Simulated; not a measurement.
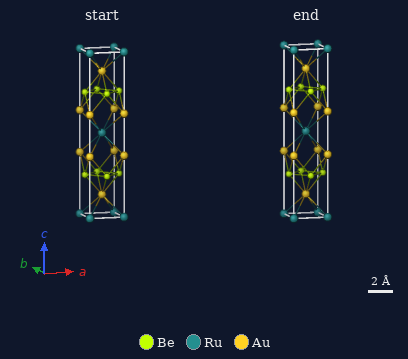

The structure of a crystal of Be$_{2}$RuAu$_{2}$ (built on the ThCr2Si2 type) before (left) and after (right) a relaxation, at one scale.

Style: ball-and-stick. Shown: the conventional cell (2 times the calculation's cell), slightly off an axis. Lengths and directions refer to the drawn axes.

Case: ThCr2Si2 type (I4/mmm, No. 139).

Method: DFT PBE, scalar-relativistic, plane waves, PAW.

The input:
```yaml
crystal:
  lattice:
    - [-1.5384093698, 1.5384093698, 7.2090813922]
    - [1.5384093698, -1.5384093698, 7.2090813922]
    - [1.5384093698, 1.5384093698, -7.2090813922]
  atoms:
    - { symbol: Be, position: [0.25, 0.75, 0.5] }
    - { symbol: Be, position: [0.75, 0.25, 0.5] }
    - { symbol: Ru, position: [0.0, 0.0, 0.0] }
    - { symbol: Au, position: [0.6268347356, 0.6268347356, 0.0] }
    - { symbol: Au, position: [0.3731652644, 0.3731652644, 0.0] }
basis:
  ecutwfc: 420
kpoints:
  mp_grid: { grid: [18, 18, 18] }
hamiltonian:
  xc: pbe
scf:
  occupations: { method: gaussian, width: 0.1 }
output:
  forces: true
  stress: true
  eigenvalues: true
relax:
  adjacent_minimum: "off"
  f_tol: 0.01
  max_steps: 80
  cell: { stress_tol: 0.05 }
```

Launched with:
```bash
dft run input.yaml --threads 1 --pin off --max-ram 2560MiB --backend cpu --events-out ev --progress --plain --runs-dir out
```

### Summarise the run.

The energy falls by 1.2 meV per atom in 4 accepted moves (5 points after the start). The largest force component goes from 0.033 to under 0.0001 eV/Å. Pressure: 0.31 GPa at the start and 0.00 GPa at the end. At 1 point the geometry stayed and the basis and grid were re-selected for the new cell (energy shift of less than 0.05 meV per atom at most each time). The largest moves relative to the cell, 0.014 Å, are those of Au4 and Au5. Au5 goes along −c. Ru and Be stay in place. The drawn cell changes as follows: a = b 3.077 → 3.044 Å (−1.1 %), c 14.418 → 14.704 Å (+2.0 %); the volume changes by −0.2 %. Among the contacts that change: Ru3–Ru3 3.077 → 3.044 Å, Be1–Be2 2.176 → 2.153 Å, Ru3–Au4 2.842 → 2.857 Å, Be1–Au4 2.350 → 2.355 Å. The space group stays I4/mmm (No. 139).

The PBE cell relaxation behind this (5 atoms in its input) needed 6 min of wall time on one thread of Arm Neoverse V1, with a peak memory of 0.99 GiB. The host was shared, and the program was a development build.
